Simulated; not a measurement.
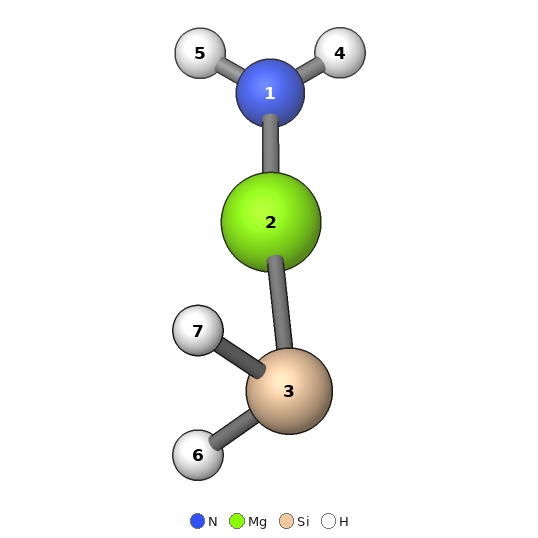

Numbered structure. Charge −1, singlet. The computed structure is the end point of a PBE0-D4/def2-TZVPD optimisation. No frequency run is at hand to confirm it as a minimum.

Describe the coordination of atom 1.

N1 has 3 neighbours (Mg2 at 1.95, H4 at 1.01, H5 at 1.01 Å); the arrangement is trigonal planar.

Describe the coordination of atom 2.

Mg2 has 2 neighbours (N1 at 1.95, Si3 at 2.57 Å); the arrangement is linear.

Describe the coordination of atom 3.

Si3 has 3 neighbours (Mg2 at 2.57, H6 at 1.55, H7 at 1.55 Å); the arrangement is trigonal pyramidal.

Run time: the PBE0-D4/def2-TZVPD run behind this (7 atoms in its input) needed 25 s (wall time) on 2 threads of Arm Neoverse V2. The host was shared with other jobs. The program was a development build.
